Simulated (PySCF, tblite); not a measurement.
# CH₉B₃P₂: geometry, infrared bands and NMR shifts

Aim: predict the infrared bands and NMR shifts of CH₉B₃P₂ (`BPBPBC`).

Computed with tblite 0.8.0 and PySCF 2.14.0, with density-fitted response routines of our own, on a single molecule in the gas phase. Atoms are numbered from 0 throughout.

### 1 The starting structure

15 atoms, charge 0, multiplicity 1; geometry from: force field or distance geometry start.

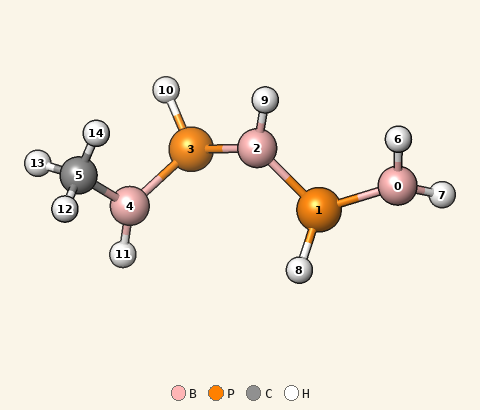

As it starts; boron pink, phosphorus orange, carbon grey, hydrogen white, atoms numbered; sticks join atoms by distance.

### 2 Optimising the geometry with GFN2-xTB

What the job is given:

```
{"job": {"kind": "relax", "xc": "GFN2-xTB", "basis": "xTB"}, "charge": 0, "multiplicity": 1}
B      3.941600     0.297700     0.056500
P      2.229900    -0.550100     0.274400
B      0.825700     0.312400    -0.687100
P     -0.668000    -0.808800    -1.221000
B     -1.902600    -0.802200     0.288000
C     -3.003800     0.344000     0.255500
H      3.936400     1.361200    -0.493600
H      4.887700    -0.376900    -0.168900
H      1.897300    -0.796700     1.676900
H      0.969400     1.293200    -1.338800
H     -1.298200    -0.388000    -2.435800
H     -2.019500    -1.746300     0.970200
H     -3.223700     0.649500     1.298400
H     -3.931400    -0.009900    -0.198400
H     -2.645200     1.228800    -0.309500
```

Command:

```
$ OMP_NUM_THREADS=1 python probes_run.py task.json out
```

One launch serves the whole session: the jobs run in the order shown.

What it wrote:

```text
step      E/eV     max force
  0    -418.19091    1.544
  1    -418.36201    1.212
  2    -418.68531    1.685
  3    -418.79133    1.234
  4    -418.99301    0.939
  5    -419.04522    0.747
  6    -419.28138    1.049
  7    -419.33230    0.838
  8    -419.47060    0.704
  9    -419.55979    0.875
 10    -419.65448    0.748
 11    -419.70637    0.429
 12    -419.72358    0.540
 13    -419.74271    0.359
 14    -419.75859    0.305
 15    -419.76847    0.225
 16    -419.77434    0.171
 17    -419.78079    0.176
 18    -419.78714    0.195
 19    -419.79205    0.217
 20    -419.79669    0.202
 21    -419.80172    0.170
 22    -419.80681    0.162
 23    -419.81218    0.208
 24    -419.81813    0.264
 25    -419.82471    0.278
 26    -419.83166    0.230
 27    -419.83810    0.189
 28    -419.84438    0.237
 29    -419.85335    0.297
 30    -419.86660    0.393
 31    -419.87948    0.409
 32    -419.88912    0.300
 33    -419.89750    0.234
 34    -419.90430    0.293
 35    -419.91033    0.232
 36    -419.91589    0.169
 37    -419.92018    0.185
 38    -419.92326    0.125
 39    -419.92571    0.139
 40    -419.92902    0.149
 41    -419.93280    0.145
 42    -419.93650    0.153
 43    -419.93904    0.116
 44    -419.94146    0.131
 45    -419.94392    0.134
 46    -419.94736    0.171
 47    -419.95021    0.153
 48    -419.95221    0.117
 49    -419.95348    0.086
 50    -419.95473    0.085
 51    -419.95612    0.116
 52    -419.95777    0.117
 53    -419.95935    0.096
 54    -419.96056    0.069
 55    -419.96144    0.073
 56    -419.96232    0.087
 57    -419.96347    0.091
 58    -419.96485    0.106
 59    -419.96608    0.080
 60    -419.96686    0.059
 61    -419.96728    0.040
 62    -419.96761    0.040
 63    -419.96802    0.052
 64    -419.96849    0.058
 65    -419.96899    0.061
 66    -419.96948    0.053
 67    -419.96995    0.056
 68    -419.97056    0.070
 69    -419.97144    0.080
 70    -419.97245    0.074
 71    -419.97341    0.059
 72    -419.97420    0.060
 73    -419.97494    0.058
 74    -419.97584    0.071
 75    -419.97701    0.080
 76    -419.97825    0.093
 77    -419.97926    0.062
 78    -419.98003    0.061
 79    -419.98067    0.068
 80    -419.98127    0.068
 81    -419.98188    0.050
 82    -419.98246    0.061
 83    -419.98292    0.058
 84    -419.98332    0.058
 85    -419.98381    0.060
 86    -419.98443    0.061
 87    -419.98525    0.072
 88    -419.98612    0.059
 89    -419.98702    0.124
 90    -419.98773    0.053
 91    -419.98868    0.063
 92    -419.98940    0.055
 93    -419.98974    0.059
 94    -419.99038    0.048
 95    -419.99077    0.045
 96    -419.99127    0.050
 97    -419.99156    0.041
 98    -419.99179    0.033
 99    -419.99200    0.035
100    -419.99226    0.038
101    -419.99254    0.034
102    -419.99275    0.029
103    -419.99288    0.029
104    -419.99300    0.028
105    -419.99312    0.023
106    -419.99326    0.026
107    -419.99340    0.030
108    -419.99352    0.031
109    -419.99362    0.028
110    -419.99377    0.030
111    -419.99397    0.028
112    -419.99423    0.035
113    -419.99447    0.035
114    -419.99466    0.040
115    -419.99483    0.034
116    -419.99502    0.033
117    -419.99524    0.034
118    -419.99543    0.036
119    -419.99560    0.033
120    -419.99578    0.033
121    -419.99600    0.037
122    -419.99626    0.033
123    -419.99650    0.035
124    -419.99676    0.048
125    -419.99707    0.057
126    -419.99757    0.065
127    -419.99840    0.088
128    -419.99943    0.068
129    -419.99996    0.116
130    -420.00095    0.067
131    -420.00133    0.051
132    -420.00173    0.048
133    -420.00191    0.052
134    -420.00218    0.035
135    -420.00244    0.035
136    -420.00262    0.036
137    -420.00316    0.055
138    -420.00371    0.071
139    -420.00419    0.073
140    -420.00474    0.058
141    -420.00507    0.049
142    -420.00542    0.046
143    -420.00577    0.055
144    -420.00618    0.051
145    -420.00645    0.042
146    -420.00663    0.021
147    -420.00672    0.029
148    -420.00679    0.021
149    -420.00685    0.014
150    -420.00687    0.013
151    -420.00690    0.014
152    -420.00693    0.014
153    -420.00699    0.020
154    -420.00705    0.021
155    -420.00714    0.021
156    -420.00722    0.019
157    -420.00729    0.018
158    -420.00736    0.025
159    -420.00742    0.014
160    -420.00746    0.009
```

The steps of the relaxation: (not every step is listed)

| step | energy from step 0 (eV) | largest force (eV/Å) |
| --- | --- | --- |
| 0 | 0.0000 | 1.5442 |
| 1 | -0.1711 | 1.2121 |
| 2 | -0.4944 | 1.6851 |
| 3 | -0.6004 | 1.2344 |
| 4 | -0.8021 | 0.9391 |
| 5 | -0.8543 | 0.7470 |
| 6 | -1.0905 | 1.0494 |
| 7 | -1.1414 | 0.8383 |
| 8 | -1.2797 | 0.7036 |
| 22 | -1.6159 | 0.1618 |
| 36 | -1.7250 | 0.1692 |
| 50 | -1.7638 | 0.0847 |
| 64 | -1.7776 | 0.0579 |
| 78 | -1.7891 | 0.0614 |
| 92 | -1.7985 | 0.0548 |
| 106 | -1.8024 | 0.0260 |
| 120 | -1.8049 | 0.0335 |
| 134 | -1.8113 | 0.0351 |
| 148 | -1.8159 | 0.0212 |
| 155 | -1.8162 | 0.0209 |
| 156 | -1.8163 | 0.0188 |
| 157 | -1.8164 | 0.0180 |
| 158 | -1.8165 | 0.0247 |
| 159 | -1.8165 | 0.0137 |
| 160 | -1.8166 | 0.0086 |

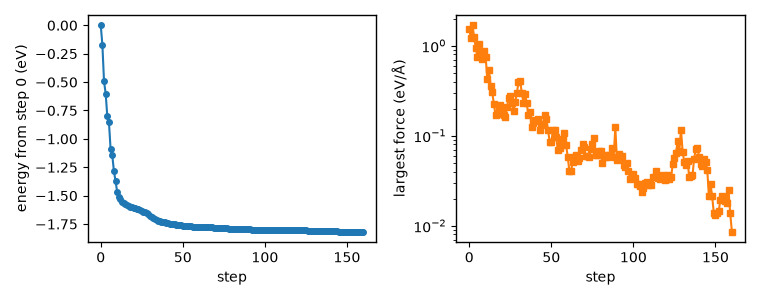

Energy and force, step by step.

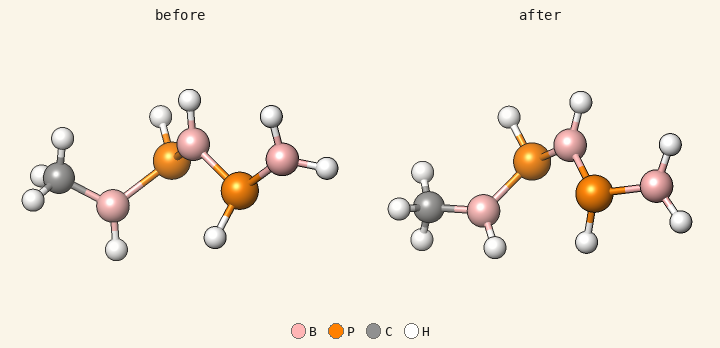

Before and after, at one scale.

Close pairs (by a distance rule), those that changed most:

| bond | before (Å) | after (Å) | change (Å) |
| --- | --- | --- | --- |
| P3–B4 | 1.950 | 1.824 | -0.126 |
| B0–P1 | 1.923 | 1.800 | -0.122 |
| B2–P3 | 1.942 | 1.837 | -0.105 |
| P1–H8 | 1.462 | 1.377 | -0.085 |
| P1–B2 | 1.908 | 1.828 | -0.080 |
| P3–H10 | 1.432 | 1.379 | -0.052 |
| B0–H6 | 1.197 | 1.170 | -0.027 |
| C5–H14 | 1.109 | 1.088 | -0.021 |

The final coordinates are the input of the step that follows.

### 3 Harmonic vibrations with GFN2-xTB

What the job is given:

```
{"job": {"kind": "ir", "xc": "GFN2-xTB", "basis": "xTB"}, "charge": 0, "multiplicity": 1}
B      3.879185    -0.047492     0.072719
P      2.103992     0.088791     0.338063
B      1.000095     0.529902    -1.051063
P     -0.674247    -0.199577    -1.252427
B     -1.668033    -0.362360     0.268027
C     -3.213869    -0.057316     0.299987
H      4.381482     0.671118    -0.701936
H      4.517594    -0.782210     0.719482
H      1.590444    -0.961331     1.065966
H      1.408052     1.278359    -1.856291
H     -1.363207     0.571207    -2.165478
H     -1.132664    -0.775588     1.227907
H     -3.431682     0.711232     1.041862
H     -3.778638    -0.936166     0.610565
H     -3.622916     0.279421    -0.650606
```

What it wrote:

```text
mode    cm-1     km/mol
  1      36.8      1.40
  2      60.9      0.28
  3      73.4      0.14
  4      80.9      0.97
  5     118.9      0.86
  6     162.1      1.21
  7     218.0      4.20
  8     272.2     13.33
  9     315.1      2.63
 10     485.2     57.22
 11     503.7     29.24
 12     608.1      0.32
 13     649.0     14.72
 14     676.1     34.49
 15     698.0      3.29
 16     734.5     32.31
 17     769.5    112.41
 18     802.1     63.76
 19     829.3      2.77
 20     839.5     27.09
 21     850.9     81.80
 22     859.1     17.54
 23     889.8     70.46
 24    1005.6     20.63
 25    1017.6    199.74
 26    1116.4    242.50
 27    1156.9    115.34
 28    1386.9     25.10
 29    1485.1      0.83
 30    1491.5      5.29
 31    2354.4    110.77
 32    2373.8    112.89
 33    2604.0     79.96
 34    2614.7     70.82
 35    2627.6    153.97
 36    2670.7    107.50
 37    2995.0     24.44
 38    3011.1     29.59
 39    3025.2     23.70
```

Which atoms move in the most intense modes:

| cm⁻¹ | km/mol | atoms |
| --- | --- | --- |
| 770 | 112.4 | H6 36 %, H7 29 %, B0 20 % |
| 1018 | 199.7 | H9 47 %, B2 38 % |
| 1116 | 242.5 | B4 46 %, H11 34 % |
| 1157 | 115.3 | H6 41 %, H7 39 %, B0 19 % |
| 2354 | 110.8 | H10 94 % |
| 2374 | 112.9 | H8 94 % |
| 2628 | 154.0 | H6 56 %, H7 39 % |
| 2671 | 107.5 | H7 54 %, H6 35 %, B0 11 % |

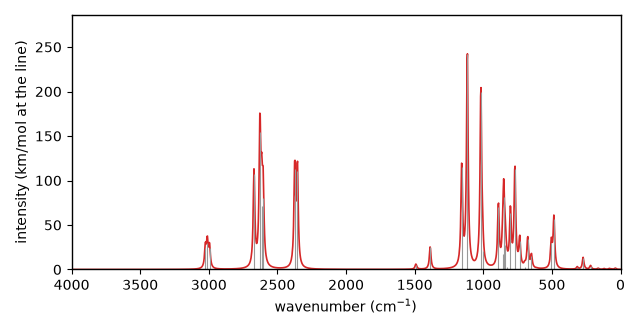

The infrared spectrum from these modes, unscaled. Lines are broadened to a width of 14 cm⁻¹ (Lorentzian).

### 4 Nuclear shieldings: PBE0/pcSseg-1

Same as in step 3 but for these lines:

```diff
@@ -1,2 +1,2 @@
-{"job": {"kind": "ir", "xc": "GFN2-xTB", "basis": "xTB"}, "charge": 0, "multiplicity": 1}
+{"job": {"kind": "nmr", "xc": "PBE0", "basis": "pcSseg-1"}, "charge": 0, "multiplicity": 1}
 B      3.879185    -0.047492     0.072719
```

Method: GIAO PBE0/pcSseg-1 NMR shielding, non-relativistic, gas phase.

What it wrote:

```text
coarse grid: 13176 points
cycle   1  E = -800.2257782243  dE =  4.194e-01  |g| = 3.416e-01  |ddm| = 3.375e+00
cycle   2  E = -800.2261967479  dE = -4.185e-04  |g| = 3.513e-01  |ddm| = 7.135e-01
cycle   3  E = -800.2620268507  dE = -3.583e-02  |g| = 3.434e-02  |ddm| = 3.683e-01
cycle   4  E = -800.2622815098  dE = -2.547e-04  |g| = 2.115e-02  |ddm| = 7.602e-02
cycle   5  E = -800.2624300070  dE = -1.485e-04  |g| = 5.104e-03  |ddm| = 3.294e-02
cycle   6  E = -800.2624386226  dE = -8.616e-06  |g| = 1.677e-03  |ddm| = 8.293e-03
final grid: 117032 points
cycle   7  E = -800.2932076965  dE = -3.603e-05  |g| = 7.840e-03  |ddm| = 2.805e-02
cycle   8  E = -800.2932019056  dE =  5.791e-06  |g| = 8.993e-03  |ddm| = 1.589e-02
cycle   9  E = -800.2932253035  dE = -2.340e-05  |g| = 6.018e-04  |ddm| = 9.370e-03
cycle  10  E = -800.2932254090  dE = -1.056e-07  |g| = 2.444e-04  |ddm| = 1.073e-03
cycle  11  E = -800.2932254303  dE = -2.123e-08  |g| = 5.855e-05  |ddm| = 3.698e-04
cycle  12  E = -800.2932254314  dE = -1.125e-09  |g| = 1.625e-05  |ddm| = 9.817e-05
cycle  13  E = -800.2932254315  dE = -8.299e-11  |g| = 3.346e-06  |ddm| = 2.835e-05
converged SCF energy = -800.2932254315

GIAO shielding tensors (ppm)
atom      isotropic    diamagn.    paramagn.     s11        s22        s33       span
  0 B       33.889     196.069    -162.180    -46.838      4.925    143.581    190.419
  1 P      337.548     972.852    -635.304    118.965    438.364    455.315    336.350
  2 B       37.346     200.347    -163.001    -34.347      8.057    138.328    172.675
  3 P      362.937     972.865    -609.928    192.948    422.212    473.652    280.704
  4 B       22.642     196.786    -174.144    -53.725    -10.218    131.868    185.593
  5 C      172.337     250.527     -78.190    148.940    180.402    187.668     38.728
  6 H       24.202      29.000      -4.799     17.063     27.189     28.352     11.289
  7 H       24.111      28.740      -4.629     17.345     27.022     27.966     10.621
  8 H       26.087      33.319      -7.233     21.709     26.462     30.089      8.379
  9 H       23.770      30.669      -6.900     19.332     25.124     26.852      7.520
 10 H       27.070      32.917      -5.847     22.783     26.173     32.253      9.471
 11 H       23.679      32.679      -9.000     17.667     25.409     27.960     10.293
 12 H       30.508      29.328       1.180     27.168     27.945     36.410      9.242
 13 H       30.445      28.104       2.340     26.632     27.784     36.918     10.286
 14 H       30.371      30.240       0.131     26.434     30.575     34.102      7.668
```

It took 20 s on 1 thread of Arm Neoverse V2, shared host; peak memory 0.73 GiB.

Shifts follow as δ = σ(reference) − σ, with reference shieldings (ppm) from runs at the same level and on the same kind of geometry: 1H TMS 31.72, 13C TMS 186.9, 31P H3PO4 318.4, 11B BF3·OEt2 100.1. The references are single molecules in the gas phase, so shifts against H2O, NH3, PH3, H3PO4 or CFCl3 are not on the usual liquid scales and can be off by tens of ppm. Atoms listed in one row are averaged.

| atoms | environment | σ (ppm) | δ (ppm) | δ scaled to CDCl3 |
| --- | --- | --- | --- | --- |
| C5 | methyl carbon bonded to B | 172.3 | 14.6 | 12.3 |
| H11 | hydrogen on a boron bonded to C, P | 23.68 | 8.04 | – |
| H9 | hydrogen on a boron bonded to 2 P | 23.77 | 7.95 | – |
| H6, H7 | hydrogen on a boron bonded to P | 24.16 | 7.56 | – |
| H8 | hydrogen on a phosphorus bonded to 2 B | 26.09 | 5.63 | – |
| H10 | hydrogen on a phosphorus bonded to 2 B | 27.07 | 4.65 | – |
| H12, H13, H14 | hydrogen on a methyl carbon bonded to B | 30.44 | 1.28 | 1.31 |
| B4 | boron bonded to C, P, H | 22.6 | 77.4 | – |
| B0 | boron bonded to P, 2 H | 33.9 | 66.2 | – |
| B2 | boron bonded to 2 P, H | 37.3 | 62.7 | – |
| P1 | phosphorus bonded to 2 B, H | 337.5 | -19.2 | – |
| P3 | phosphorus bonded to 2 B, H | 362.9 | -44.6 | – |

The scaled column applies a straight-line fit of computed shieldings to shifts measured in CDCl3 (root-mean-square error 0.16 ppm for H, 1.9 ppm for C).

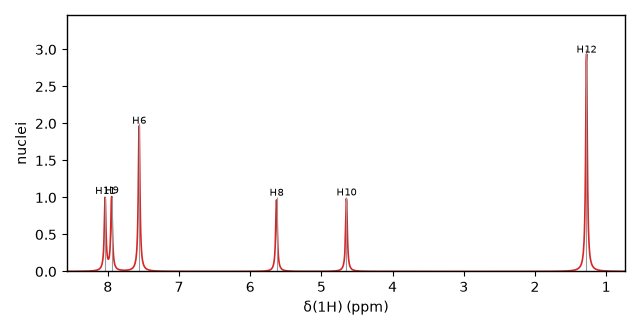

1H lines at the computed shifts, without couplings. Lines are broadened to a width of 0.03 ppm (Lorentzian).

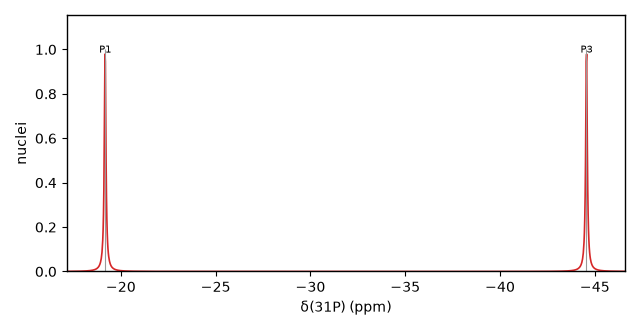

31P lines at the computed shifts, without couplings. Lines are broadened to a width of 0.10 ppm (Lorentzian).

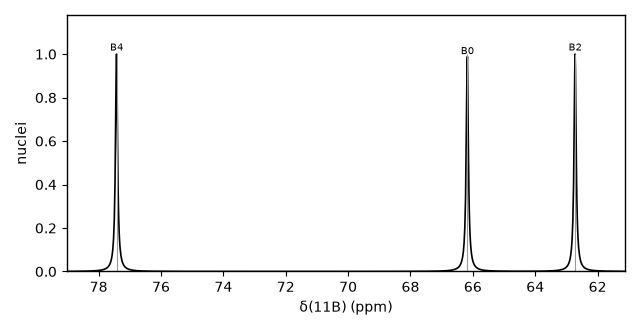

11B lines at the computed shifts, without couplings. Lines are broadened to a width of 0.08 ppm (Lorentzian).

Charges from the same density, by scheme (e):

| atoms | Mulliken | IAO | Hirshfeld | ESP fit |
| --- | --- | --- | --- | --- |
| B0 | -0.04 | -0.27 | 0.04 | 0.16 |
| P1 | -0.16 | 0.34 | 0.06 | -0.26 |
| B2 | -0.06 | -0.36 | 0.01 | 0.09 |
| P3 | -0.16 | 0.29 | 0.04 | -0.30 |
| B4 | 0.13 | -0.08 | 0.09 | 0.40 |
| C5 | -0.51 | -0.56 | -0.19 | -0.60 |

Mulliken charges:

B0 -0.04; P1 -0.16; B2 -0.06; P3 -0.16; B4 0.13; C5 -0.51; H6 0.04; H7 0.04; H8 0.09; H9 0.12; H10 0.07; H11 0.06; H12 0.14; H13 0.14; H14 0.12

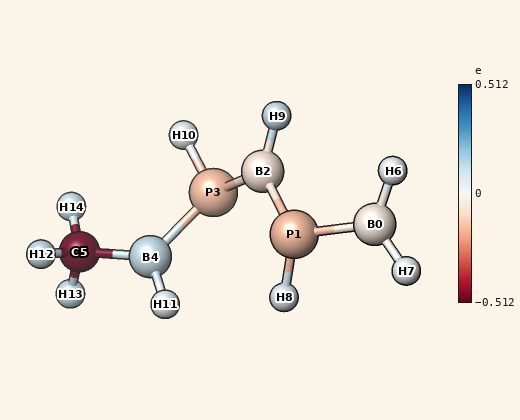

Mulliken charges, as colours on the atoms.

Mayer bond orders: B0–P1 1.29, P1–B2 1.18, B2–P3 1.18, P3–B4 1.20, B4–C5 1.07.

### 5 What came out

| quantity | value |
| --- | --- |
| strongest single infrared mode (GFN2-xTB) | 1116 cm⁻¹, 242 km/mol |
| zero-point energy (GFN2-xTB) | 63.6 kcal/mol |
| 13C shifts against TMS (PBE0/pcSseg-1) | 14.6 ppm |
| 1H shifts against TMS (PBE0/pcSseg-1, means over atoms taken as alike) | 8.04, 7.95, 7.56, 5.63, 4.65, 1.28 ppm |
| 11B shifts against BF3·OEt2 (PBE0/pcSseg-1) | 77.4, 66.2, 62.7 ppm |
| 31P shifts against H3PO4 (PBE0/pcSseg-1) | -19.2, -44.6 ppm |

**Reading.** Relaxing lowered the energy by 1.817 eV in 160 steps; the close pair that moved most is P3–B4, from 1.950 to 1.824 Å. All 39 modes are real, so the xTB geometry is a minimum. The strongest single mode, at 1116 cm⁻¹, moves mainly B4 and H11. GFN2-xTB is a fitted tight-binding method: band positions and strengths are rough. Its intensities can rank the bands wrongly. At PBE0/pcSseg-1: The widest tensor belongs to P1: span 336 ppm, with a paramagnetic part of -635 ppm.
